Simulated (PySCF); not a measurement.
```xyz
5
charge 0, multiplicity 1
Si   -1.1941    0.2721   -0.3337
F    -0.2121    0.2603   -1.5623
F    -0.7425    1.4158    0.6473
H    -2.5703    0.4852   -0.7765
F    -1.0594   -1.1023    0.4188
```

Work out the structure from the coordinates.

The molecule is F3HSi. This geometry has C3v symmetry. Coordination: 1 Si tetrahedral.

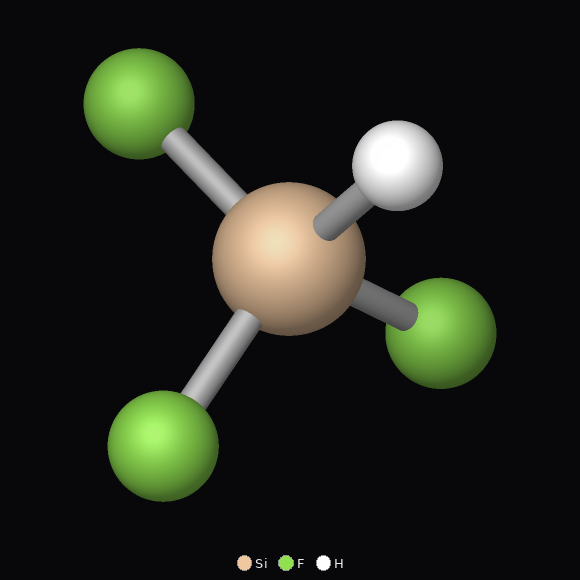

Figure made from data computed with PySCF.

Run time: the PBE0-D4/def2-TZVP vibrational analysis behind this (5 atoms in its input) took 70 s on 4 threads of Arm Neoverse V2. The host was shared with other jobs, which can slow a run.
